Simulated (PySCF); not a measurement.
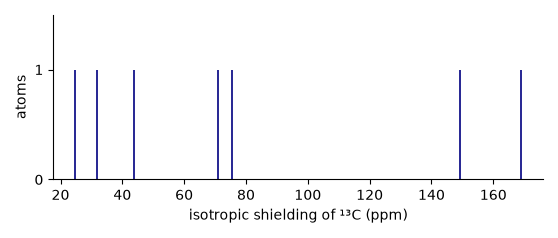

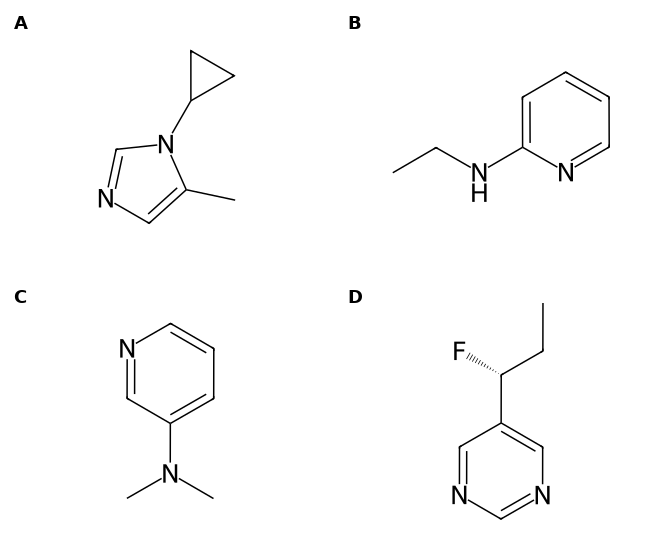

The sticks are computed shieldings of one of the molecules, for one fixed geometry (GFN2-xTB) with near-equal lines merged to their mean. Low shielding means a high chemical shift. Method: GIAO PBE0/pcSseg-1 NMR shielding, non-relativistic, gas phase (PySCF 2.14.0).

Question: Match the spectrum to a structure.

Answer: B, `CCNc1ccccn1`. Its 7 C atoms give lines at 24.8, 31.8, 43.7, 71.0, 75.5, 149.3, 168.9 ppm.

Run times: 4 timed runs behind this (PBE0/pcSseg-1 NMR shielding; inputs of 19 atoms) took 28 to 40 s of wall time each, on one thread (processor not recorded).
